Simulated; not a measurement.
# Transmission over the surface Brillouin zone: Σ5(210) grain boundary in fcc Ag, shift (0.25, 0.5)

Electrons pass Σ5(210) grain boundary in fcc Ag, shift (0.25, 0.5) along the stacking direction (PBE). Each point is one wave vector in the plane, which is kept on the way through; one spin is counted, at the Fermi level. The mesh has 18 × 18 points.

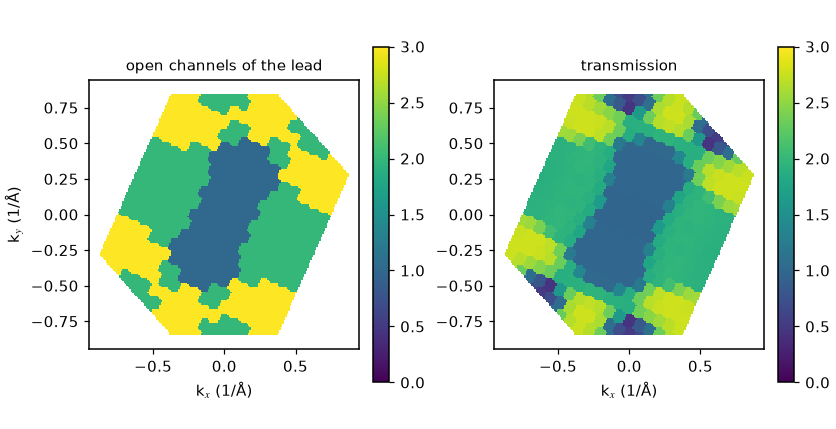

Averaged over the zone the lead offers 2.15 channels a cell and 1.8 pass, 85 %.

Unless a measurement is named, the values are calculated.

Cost of the run (SCF and transmission, PBE, Ag, 47 atoms, k-mesh 7×7×1, cutoff 420 eV): 15 min of wall time on 4 threads of Intel Xeon Platinum 8488C (Sapphire Rapids), shared host.
